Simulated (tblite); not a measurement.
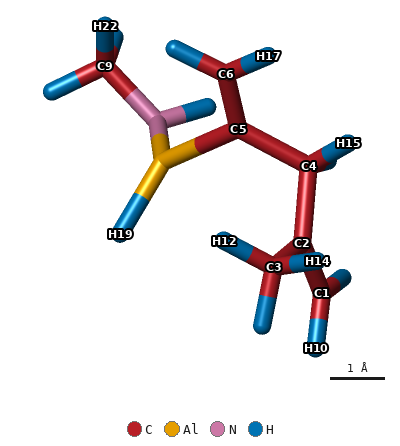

The starting structure (stick view, seen at a tilt; atoms are numbered from 1 in the order of the input). Sticks mark near contacts.

Geometry relaxation of C7H14AlN (part 1 of 3)

- system: C7H14AlN
- method: GFN2-xTB geometry optimisation, gas phase (tblite 0.8.0)

It belongs to a series of runs on one base structure; here: H on C replaced by isopropenyl.

Input file:
```
{"job": {"kind": "relax", "xc": "GFN2-xTB", "basis": "xTB"}, "charge": 0, "multiplicity": 1}
C      2.461900    -1.502200     0.480000
C      2.113900    -0.261000     0.047100
C      2.755200     0.954400     0.676700
C      1.111400    -0.094000    -1.048400
C     -0.079700     0.682900    -0.605700
C     -0.452400     1.824500    -1.191300
Al    -1.141100    -0.034100     0.887300
N     -2.556400    -1.254500     0.508500
C     -3.857800    -0.639400     0.476200
H      3.181300    -1.551500     1.279500
H      2.008500    -2.396100     0.046600
H      2.018500     1.706800     0.986100
H      3.303700     0.653500     1.607500
H      3.555100     1.364200    -0.006500
H      1.631500     0.359500    -1.895400
H      0.733700    -1.106400    -1.325100
H      0.150100     2.221800    -2.020100
H     -1.312800     2.345800    -0.843900
H     -0.606300     0.101800     2.390900
H     -2.361200    -1.836700    -0.333900
H     -4.569500    -1.354400     0.012000
H     -3.925300     0.304200    -0.090500
H     -4.166900    -0.462100     1.518500
```

The first line tells a small driver script what to run in tblite; the rest is the geometry in Å.

Run on 1 CPU thread, shared host.

Run as:
```bash
OMP_NUM_THREADS=1 python <driver script> task.json out
```

Output:
```
step      E/eV     max force
  0    -708.28355    2.446
  1    -708.51305    1.605
  2    -708.63158    0.907
  3    -708.70407    0.903
  4    -708.75552    0.687
  5    -708.78014    0.460
  6    -708.80386    0.297
  7    -708.81711    0.244
  8    -708.82716    0.244
  9    -708.83574    0.271
 10    -708.84497    0.267
 11    -708.85610    0.232
 12    -708.86898    0.245
 13    -708.88072    0.235
 14    -708.88909    0.214
 15    -708.89503    0.154
 16    -708.89956    0.173
 17    -708.90315    0.127
 18    -708.90573    0.108
 19    -708.90766    0.088
 20    -708.90956    0.118
 21    -708.91169    0.117
 22    -708.91393    0.110
 23    -708.91602    0.094
 24    -708.91811    0.129
 25    -708.92078    0.135
 26    -708.92463    0.182
 27    -708.93000    0.200
 28    -708.93689    0.181
 29    -708.94315    0.180
 30    -708.94989    0.159
 31    -708.95602    0.195
 32    -708.96052    0.163
 33    -708.96355    0.105
 34    -708.96609    0.111
 35    -708.96872    0.111
 36    -708.97159    0.135
 37    -708.97443    0.126
 38    -708.97698    0.127
 39    -708.97918    0.121
 40    -708.98116    0.120
 41    -708.98279    0.086
 42    -708.98411    0.082
 43    -708.98515    0.078
 44    -708.98610    0.090
 45    -708.98722    0.076
 46    -708.98848    0.070
 47    -708.98990    0.079
 48    -708.99145    0.097
 49    -708.99313    0.115
 50    -708.99491    0.086
 51    -708.99692    0.089
 52    -708.99944    0.120
 53    -709.00286    0.144
 54    -709.00698    0.140
 55    -709.01175    0.156
 56    -709.01786    0.197
 57    -709.02719    0.302
 58    -709.03503    0.448
 59    -709.05692    0.352
 60    -709.08272    0.415
 61    -709.10469    0.375
 62    -709.10803    0.599
 63    -709.14320    0.327
 64    -709.16631    0.255
 65    -709.18408    0.201
 66    -709.19013    0.234
 67    -709.19809    0.200
 68    -709.20421    0.171
 69    -709.21172    0.208
 70    -709.21807    0.165
 71    -709.22383    0.184
 72    -709.22869    0.151
 73    -709.23230    0.131
 74    -709.23441    0.130
 75    -709.23601    0.113
 76    -709.23803    0.098
 77    -709.24050    0.102
 78    -709.24327    0.138
 79    -709.24651    0.151
 80    -709.25063    0.138
 81    -709.25577    0.179
 82    -709.26168    0.212
 83    -709.26815    0.211
 84    -709.27508    0.214
 85    -709.27951    0.369
 86    -709.28824    0.175
 87    -709.29615    0.206
 88    -709.30340    0.243
 89    -709.30760    0.291
 90    -709.31199    0.135
 91    -709.31577    0.119
 92    -709.31799    0.113
 93    -709.31959    0.124
 94    -709.32150    0.111
 95    -709.32331    0.082
 96    -709.32510    0.079
 97    -709.32632    0.080
 98    -709.32808    0.099
 99    -709.32991    0.089
100    -709.33166    0.109
101    -709.33339    0.109
102    -709.33474    0.060
103    -709.33570    0.072
104    -709.33641    0.059
105    -709.33703    0.063
106    -709.33756    0.040
107    -709.33800    0.048
108    -709.33833    0.047
109    -709.33883    0.035
110    -709.33916    0.034
111    -709.33946    0.036
112    -709.33975    0.035
113    -709.34008    0.035
114    -709.34039    0.031
115    -709.34063    0.024
116    -709.34080    0.026
117    -709.34096    0.028
118    -709.34114    0.028
119    -709.34135    0.030
120    -709.34156    0.027
121    -709.34176    0.033
122    -709.34194    0.035
123    -709.34212    0.027
124    -709.34228    0.027
125    -709.34244    0.030
126    -709.34261    0.032
127    -709.34281    0.033
128    -709.34306    0.031
129    -709.34332    0.032
130    -709.34353    0.029
131    -709.34369    0.026
132    -709.34382    0.026
133    -709.34396    0.028
134    -709.34409    0.023
135    -709.34420    0.025
136    -709.34432    0.026
137    -709.34447    0.029
138    -709.34471    0.036
139    -709.34504    0.041
140    -709.34541    0.036
141    -709.34570    0.036
142    -709.34588    0.031
143    -709.34600    0.023
144    -709.34608    0.025
145    -709.34614    0.016
146    -709.34620    0.016
147    -709.34625    0.016
148    -709.34632    0.022
149    -709.34641    0.028
150    -709.34650    0.025
151    -709.34658    0.019
152    -709.34666    0.017
153    -709.34673    0.015
154    -709.34681    0.018
155    -709.34687    0.017
156    -709.34693    0.018
157    -709.34700    0.015
158    -709.34706    0.021
159    -709.34712    0.019
160    -709.34719    0.023
161    -709.34726    0.025
162    -709.34734    0.021
163    -709.34741    0.021
164    -709.34748    0.020
165    -709.34754    0.017
166    -709.34764    0.017
167    -709.34775    0.025
168    -709.34787    0.031
169    -709.34800    0.022
170    -709.34812    0.018
171    -709.34821    0.018
172    -709.34828    0.018
173    -709.34831    0.016
174    -709.34833    0.008
```

Trajectory as extended XYZ (Å, eV, eV/Å), 21 of the 175 frames kept, from step=0 to step=174:
```
23
Properties=species:S:1:pos:R:3:forces:R:3 step=0 energy=-708.28355
C     2.4619   -1.5022    0.4800   -0.7310   1.7010  -0.6170
C     2.1139   -0.2610    0.0471    0.5600  -1.5990   1.1030
C     2.7552    0.9544    0.6767    0.9940  -0.2820   0.2430
C     1.1114   -0.0940   -1.0484    0.2440  -0.5560  -0.2670
C    -0.0797    0.6829   -0.6057   -0.4730   0.5780   0.3390
C    -0.4524    1.8245   -1.1913    1.0900  -0.3400  -0.6230
Al   -1.1411   -0.0341    0.8873   -0.3110  -1.7550   0.6340
N    -2.5564   -1.2545    0.5085    2.2990   0.7780  -0.3010
C    -3.8578   -0.6394    0.4762   -1.2290  -0.4950  -0.2000
H     3.1813   -1.5515    1.2795   -0.0460  -0.4970  -0.0890
H     2.0085   -2.3961    0.0466    0.4160   0.3700   0.3570
H     2.0185    1.7068    0.9861    0.2430  -0.1400  -0.4970
H     3.3037    0.6535    1.6075   -0.4850   0.1570  -0.7490
H     3.5551    1.3642   -0.0065   -1.0780  -0.0940   0.5470
H     1.6315    0.3595   -1.8954   -0.1750   0.0980  -0.2390
H     0.7337   -1.1064   -1.3251    0.3650   0.5110  -0.0430
H     0.1501    2.2218   -2.0201   -0.5080   0.1380   0.2350
H    -1.3128    2.3458   -0.8439   -0.3550   0.4550  -0.0390
H    -0.6063    0.1018    2.3909   -0.3760   0.0930  -0.5530
H    -2.3612   -1.8367   -0.3339   -0.3980   0.4550   0.7010
H    -4.5695   -1.3544    0.0120    0.0200   0.3920   0.3010
H    -3.9253    0.3042   -0.0905   -0.0320  -0.0760   0.1080
H    -4.1669   -0.4621    1.5185   -0.0330   0.1040  -0.3520
23
Properties=species:S:1:pos:R:3:forces:R:3 step=9 energy=-708.83574
C     2.4452   -1.4957    0.5143   -0.0150   0.0560  -0.0400
C     2.1273   -0.2816    0.0792    0.0190  -0.0420  -0.0330
C     2.7615    0.9387    0.6812   -0.0910  -0.0700  -0.0710
C     1.1409   -0.0823   -1.0416    0.0800   0.0670   0.0090
C    -0.0609    0.7138   -0.5669    0.0530  -0.0820   0.0720
C    -0.4276    1.8296   -1.1935    0.0000   0.0520  -0.0280
Al   -1.0243   -0.1984    0.9105   -0.1430   0.1330   0.1880
N    -2.4870   -1.1248    0.4429   -0.0760   0.0830  -0.0630
C    -3.8824   -0.6436    0.4743    0.1610  -0.0230  -0.0100
H     3.1787   -1.6425    1.2924   -0.1100  -0.0240   0.0030
H     2.0340   -2.3897    0.0730   -0.0150   0.0050   0.0300
H     2.0084    1.6947    0.9143    0.0290  -0.1190  -0.0050
H     3.2918    0.6534    1.5884   -0.0090   0.1610  -0.0430
H     3.4718    1.3803   -0.0198   -0.0420  -0.0130   0.0150
H     1.6073    0.4011   -1.9042    0.1540   0.0600   0.0230
H     0.7847   -1.0720   -1.3535    0.0040   0.0410  -0.0610
H     0.1136    2.2413   -2.0344    0.0670   0.0050  -0.1170
H    -1.2953    2.3962   -0.8868    0.0430  -0.0260   0.0560
H    -0.6711    0.0954    2.3850   -0.0140  -0.1490  -0.0530
H    -2.3932   -1.8525   -0.2616   -0.0760  -0.0530   0.1030
H    -4.5670   -1.3763    0.0434    0.0550   0.0020   0.0480
H    -3.9743    0.2935   -0.0861   -0.1320  -0.0730   0.0420
H    -4.1867   -0.4516    1.5056    0.0600   0.0070  -0.0670
23
Properties=species:S:1:pos:R:3:forces:R:3 step=17 energy=-708.90315
C     2.4255   -1.5198    0.5201   -0.0250  -0.0020   0.0390
C     2.1432   -0.3034    0.0752    0.0290  -0.0070   0.0540
C     2.7500    0.9341    0.6629   -0.0440   0.0050  -0.0140
C     1.1823   -0.0548   -1.0518    0.1180  -0.0460   0.0070
C    -0.0106    0.7347   -0.5483    0.0490  -0.0250  -0.0600
C    -0.3930    1.8323   -1.1988   -0.0280   0.0370   0.0050
Al   -1.0244   -0.1545    0.9177   -0.0200  -0.0510   0.0400
N    -2.4784   -1.0452    0.3721   -0.0780   0.0080   0.0310
C    -3.8893   -0.6395    0.4737    0.0240  -0.0010   0.0110
H     3.1187   -1.6844    1.3292   -0.0260   0.0260   0.0080
H     2.0067   -2.4097    0.0783   -0.0420   0.0280  -0.0200
H     1.9559    1.6502    0.8793    0.0340   0.0090   0.0360
H     3.3000    0.7234    1.5772   -0.0060  -0.0310  -0.0580
H     3.4255    1.3935   -0.0597   -0.0040   0.0070   0.0290
H     1.6893    0.4671   -1.8692    0.0070   0.0530  -0.0060
H     0.8191   -1.0161   -1.4270   -0.0030  -0.0310  -0.0490
H     0.1177    2.2177   -2.0708    0.0780   0.0060  -0.0720
H    -1.2464    2.4048   -0.8750   -0.0730   0.0670   0.0460
H    -0.6967   -0.0102    2.4230    0.0080  -0.0250  -0.1100
H    -2.4277   -1.9091   -0.1567    0.0920   0.0020   0.0390
H    -4.5417   -1.4209    0.0854   -0.0560   0.0180   0.0600
H    -4.0751    0.2771   -0.0940   -0.0030  -0.0300  -0.0090
H    -4.1554   -0.4402    1.5132   -0.0290  -0.0170  -0.0070
23
Properties=species:S:1:pos:R:3:forces:R:3 step=26 energy=-708.92463
C     2.3854   -1.5133    0.5401   -0.0430  -0.0020  -0.0120
C     2.1389   -0.2977    0.0709    0.0240  -0.0110   0.0700
C     2.7459    0.9362    0.6620   -0.0010  -0.0090   0.0370
C     1.2142   -0.0398   -1.0842    0.1380  -0.0510   0.0280
C     0.0051    0.7283   -0.5863    0.0750  -0.0330  -0.0500
C    -0.3697    1.8414   -1.2136   -0.0080   0.0060  -0.0120
Al   -1.0150   -0.1584    0.8698   -0.0220  -0.0470   0.1740
N    -2.4966   -1.0364    0.3965   -0.1360   0.0830   0.0260
C    -3.9161   -0.6534    0.4905   -0.0020  -0.0110   0.0250
H     3.0534   -1.6926    1.3685   -0.0620   0.0690  -0.0260
H     1.9591   -2.3935    0.0871   -0.0360  -0.0180  -0.0100
H     1.9570    1.6449    0.9181    0.0090  -0.0040  -0.0200
H     3.3153    0.7089    1.5573    0.0490  -0.0320   0.0330
H     3.4063    1.4103   -0.0634   -0.0130   0.0340   0.0000
H     1.7473    0.5178   -1.8614   -0.0460  -0.0010  -0.0360
H     0.8764   -0.9956   -1.4968    0.0100   0.0070  -0.0460
H     0.1432    2.2259   -2.0825    0.0950   0.0950  -0.0940
H    -1.2121    2.4179   -0.8722   -0.1270   0.0670   0.0080
H    -0.6675   -0.0705    2.3683    0.0660   0.0220  -0.0510
H    -2.3923   -1.9250   -0.0797   -0.1520  -0.0600  -0.0330
H    -4.5811   -1.4461    0.1441    0.1050  -0.0320  -0.0060
H    -4.1224    0.2440   -0.1035    0.0470  -0.0820   0.0180
H    -4.1795   -0.4263    1.5262    0.0290   0.0080  -0.0210
23
Properties=species:S:1:pos:R:3:forces:R:3 step=35 energy=-708.96872
C     2.2575   -1.4913    0.5750   -0.0030   0.0340  -0.0340
C     2.1307   -0.2768    0.0564   -0.0220   0.0280   0.0340
C     2.7576    0.9278    0.6856    0.0150   0.0360  -0.0010
C     1.2951    0.0017   -1.1611    0.0590  -0.0150   0.0100
C     0.0297    0.7089   -0.6994    0.0410  -0.0350  -0.0130
C    -0.3139    1.8669   -1.2649   -0.0120  -0.0240   0.0160
Al   -0.9852   -0.1982    0.7769    0.0080  -0.0160   0.1100
N    -2.5429   -1.0382    0.4767   -0.0440   0.0020  -0.0540
C    -3.9721   -0.6890    0.5495    0.0190   0.0020  -0.0070
H     2.8520   -1.6655    1.4583   -0.0750  -0.0370  -0.0340
H     1.8226   -2.3601    0.1063   -0.0120   0.0020   0.0330
H     1.9831    1.6171    1.0252   -0.0580  -0.0470   0.0070
H     3.3807    0.6555    1.5323   -0.0050  -0.0260   0.0280
H     3.3675    1.4610   -0.0403    0.0460   0.0140  -0.0570
H     1.8500    0.6157   -1.8778   -0.0030   0.0280   0.0270
H     1.0379   -0.9437   -1.6489   -0.0700   0.0120   0.0290
H     0.2372    2.3171   -2.0817    0.0680   0.0220   0.0050
H    -1.1738    2.4228   -0.9254   -0.1040  -0.0080  -0.0300
H    -0.5014   -0.1532    2.2441    0.0160   0.0220  -0.1010
H    -2.4683   -1.9621    0.0616    0.0600  -0.0330  -0.0010
H    -4.5952   -1.5424    0.2749    0.0290   0.0420   0.0280
H    -4.2074    0.1363   -0.1295   -0.0120  -0.0280   0.0530
H    -4.2463   -0.3833    1.5621    0.0580   0.0240  -0.0480
```

The GFN2-xTB geometry optimisation behind this (23 atoms in its input) took 2.9 s on one thread of Arm Neoverse N1, with a peak memory of 0.18 GiB. The machine was shared with other jobs, which can slow a run.
